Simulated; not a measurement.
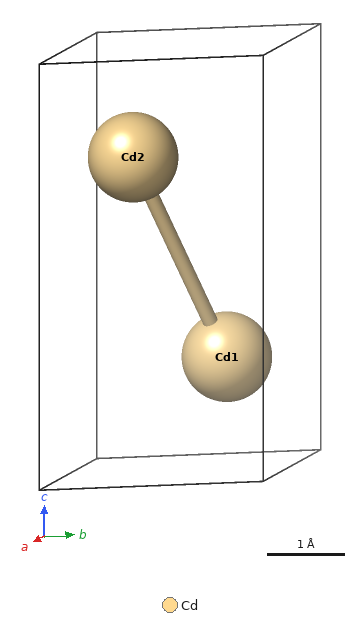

The input geometry (ball-and-stick view of the cell of the calculation, set on other vectors, seen slightly off an axis; atoms are numbered from 1 in the order of the input). An atom can appear more than once, as a periodic image. Near neighbours in the periodic cell (some may lie outside the picture): Cd has 12 Cd at 3.05 to 3.33 Å.

Cd: single-point calculation

System: Cd (2 atoms in the cell).
Method: DFT, PBE, PAW with the program's default frozen-core files, scalar-relativistic, no spin polarisation.

It belongs to a series of runs on one base structure; here: bulk in the slab's orientation, PAW files. Figures and captions count atoms from 1; the log counts them from 0 in places.

**Input**
```yaml
crystal:
  lattice:
    - [1.5246886547, -2.6408382156, 0.0]
    - [1.5246886547, 2.6408382156, 0.0]
    - [0.0, 0.0, 5.6462306204]
  atoms:
    - { symbol: Cd, position: [0.666666667, 0.333333333, 0.25] }
    - { symbol: Cd, position: [0.333333333, 0.666666667, 0.75] }
kpoints:
  mp_grid: { grid: [14, 14, 7] }
scf:
  occupations: { method: fermi_dirac, width: 0.1 }
hamiltonian:
  xc: pbe
  pseudopotentials: { kind: paw }
output:
  forces: true
  stress: true
  eigenvalues: true
```

Machine: 2 threads of Arm Neoverse V2, 24 GiB of memory available, shared host.

Command:
```bash
dft run input.yaml --threads 2 --pin off --max-ram 4096MiB --backend cpu --events-out ev --progress --plain --runs-dir out
```

**Output**
```
Engine: dft, aarch64-unknown-linux-gnu
Pseudopotentials: kind: paw
Pseudopotential: Cd, paw, valence charge 20, recommended cutoff 420 eV (normal), Cd.paw
Functional definition: PBE
  parameter kappa = 0.804
  parameter beta = 0.06672455060314922
  exchange = pbe_x(kappa = kappa, mu = beta*pi^2/3)
  correlation = pbe_c(beta = beta)
Crystal: 2 atoms, lattice volume = 45.469 Å³
Basis set: ecut = 420 eV, 871 PW (Γ), exchange–correlation on 48×48×80 points (8 copies of the dense FFT grid, shifted against one another)
Bands: 24, of which v1, the nominal top of the filled ones, is band 20 counted from 1 (19 counted from 0)
Symmetry: 24 space group operations
Space group: P63/mmc (ITA 194), of the structure as read, at distance tolerance 3.6e-5 Å
k-points: 96 of 1372
Non-local potential: Cd, projectors of the file, l = 0: 3, l = 1: 2, l = 2: 2, l = 3: 1
PAW form: soft (Blöchl's): semilocal exchange-correlation on the pseudo side does not see the compensation charge
PAW one-centre angular grid: Cd, 590 points (default); XC on 64 Gauss nodes
Initial density: superposition of atomic densities (neutral atoms: chi_scale 0, normalization atom), corrected by the library's trained network
Initial wavefunctions: pseudopotential atomic-orbital guess
Functional: x = pbe(κ = 0.804, μ = 0.2195149727645171), c = pbe(β = 0.06672455060314922)
SCF iter   1: F=—  HF=-16508.909138 eV  |F-HF|=—  |Δ(HF+E_count)|=         —  Δρ=6.52e-4  dr2=1.55e-4  ethr=1.77e-3  ⟨swp⟩=5.6  Hψ=8816  notcnv=0
preconditioner: auto → Kerker (q_TF=auto, 2.671 Å⁻¹)  [metal: Δε(μ)=0.019 eV  Ē_g=12.944 eV  σ=0.100 eV  W_gap=0.05  n_scr=22 (ndim 8)  ℏωp=27.0 eV  f_vac=0.000  D(μ)=0.72/eV (n_scr^D=2)]
SCF iter   2: F=—  HF=-16508.909690 eV  |F-HF|=—  |Δ(HF+E_count)|=   5.52e-4  Δρ=4.29e-4  dr2=7.37e-5  ethr=3.89e-7  ⟨swp⟩=2.4  Hψ=5029  notcnv=0
SCF iter   3: F=—  HF=-16508.909751 eV  |F-HF|=—  |Δ(HF+E_count)|=   6.15e-5  Δρ=7.50e-5  dr2=2.91e-6  ethr=1.84e-7  ⟨swp⟩=2.3  Hψ=3385  notcnv=0
SCF iter   4: F=—  HF=-16508.909751 eV  |F-HF|=—  |Δ(HF+E_count)|=   3.47e-7  Δρ=4.29e-5  dr2=4.64e-7  ethr=7.28e-9  ⟨swp⟩=2.0  Hψ=3559  notcnv=0
iter 5 did not close the SCF: its close was put off for the readings that it lacked (scf_convergence_deferred on its scf_iter line)
SCF iter   5: F=-16508.909751 eV  HF=-16508.909751 eV  |F-HF|=3.40e-8  |Δ(HF+E_count)|=   5.98e-8  Δρ=1.37e-5  dr2=4.43e-8  ethr=1.16e-9  ⟨swp⟩=2.4  Hψ=4069  notcnv=0
SCF iter   6: F=-16508.909751 eV  HF=-16508.909751 eV  |F-HF|=7.28e-11  |Δ(HF+E_count)|=   5.06e-8  Δρ=2.60e-6  dr2=2.71e-9  ethr=1.11e-10  ⟨swp⟩=2.0  Hψ=7182  notcnv=0
SCF 1 converged in 6 iterations: F = -16508.909751 eV  dr2 = 2.71e-9
  greatest PAW one-centre occupation: 1.000 electrons in one spin orbital (limit 2), on the Cd atom at site 1 (counted from 0), in its partial waves of l = 0
```

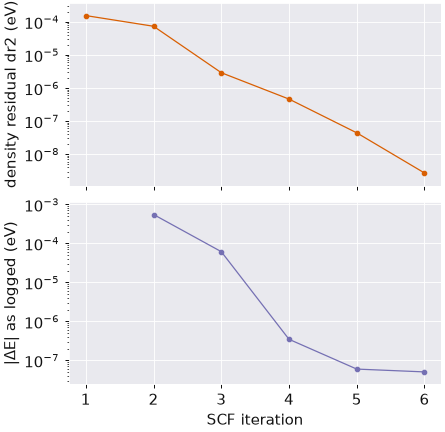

Convergence of the self-consistent field: density residual dr2 and size of the energy change against the SCF iteration. The residual falls at every step.

```
SCF converged after 6 iterations
Free energy (F): -16508.909751 eV
Harris-Foulkes:  -16508.909751 eV  (|F-HF|=7.28e-11)
Internal energy: -16508.886293 eV  (E = F + TS)
E sigma→0 (E₀):  -16508.898022 eV
Entropy (-TS):   -0.023458 eV (-11.729 meV/atom)
Fermi energy:    13.766199 eV
--- Per-component energies (eV) ---
  E_band       = -822.560814
  E_kinetic    = 1009.165502
  E_local      = -6037.680755  (includes V_loc(G=0)·N_el)
  E_nonlocal   = 64.179961
  E_hartree    = 2831.287657
  E_xc         = -354.023979
  E_vxc        = -444.022252  (∫ρ·V_xc dr)
  E_paw        = -8164.198147  (= ΣΔE_a)
  E_vpaw       = -1076.781687  (= ΣTr[D̂ρ^β])
  E_aug_tail   = 0.000027  (compensation charges beyond the density's cutoff)
  E_ewald      = -5857.616560
  E_smearing   = -0.023458  (= −TS)
  E_closure    = -0.000000  (closes the sum)
  Σ components = -16508.909751   (vs F -16508.909751, Δ=0.00e0)
--- Forces (eV/Å), atoms counted from 1 ---
  atom   1  Cd     0.00000000     0.00000000    -0.00000000
  atom   2  Cd    -0.00000000     0.00000000     0.00000000
  max |Σ_I F_I| component: 5.55e-17 eV/Å
--- Stress (GPa, compression-positive) ---
        0.054030      -0.000000       0.000000
        0.000000       0.054030       0.000000
        0.000000       0.000000       0.227656
  P = ⅓ Tr σ = 0.1119 GPa (1.119 kbar)
--- Band table (eV; the first three rows and the last of 96) ---
  k-point 0: bands = ["-89.2563", "-89.2554", "-50.3167", "-50.3003", "-50.2858", "-50.2858", "-50.2839", "-50.2839", "4.1087", "4.3644", "4.6422", "4.6422", "4.6915", "4.6915", "5.0784", "5.0784", "5.2293", "5.3254", "5.3254", "10.8918", "11.0064", "24.2657", "27.2008", "27.6107"]
  k-point 1: bands = ["-89.2563", "-89.2555", "-50.3159", "-50.3011", "-50.2857", "-50.2857", "-50.2840", "-50.2840", "4.1215", "4.3526", "4.6405", "4.6405", "4.6860", "4.6860", "5.0949", "5.0949", "5.3164", "5.3164", "5.3483", "9.4633", "12.6324", "23.0730", "27.2086", "27.6923"]
  k-point 2: bands = ["-89.2562", "-89.2556", "-50.3136", "-50.3034", "-50.2854", "-50.2854", "-50.2843", "-50.2843", "4.1574", "4.3182", "4.6389", "4.6389", "4.6719", "4.6719", "5.1378", "5.1378", "5.2896", "5.2896", "5.7062", "8.1881", "14.4972", "20.9297", "27.2453", "27.9183"]
  k-point 95: bands = ["-89.2528", "-89.2528", "-50.3156", "-50.3153", "-50.3101", "-50.3095", "-50.3026", "-50.3023", "4.4537", "4.4735", "4.6070", "4.6406", "4.7712", "4.8440", "4.9976", "4.9980", "5.3071", "5.3282", "13.9976", "14.2353", "14.8246", "15.0887", "15.9780", "16.7086"]
```

**Results in brief**

- outcome: converged
- space group (tolerance 0.01 Å): P6₃/mmc (194)
- electrons treated: 40
- free energy: −16508.9098 eV
- Fermi energy: 13.766 eV
- pressure: 0.11 GPa
- largest force (length of the vector): under 0.001 eV/Å
- wall time: 1.8 s (CPU time 3.5 s)
- peak memory: 0.35 GiB
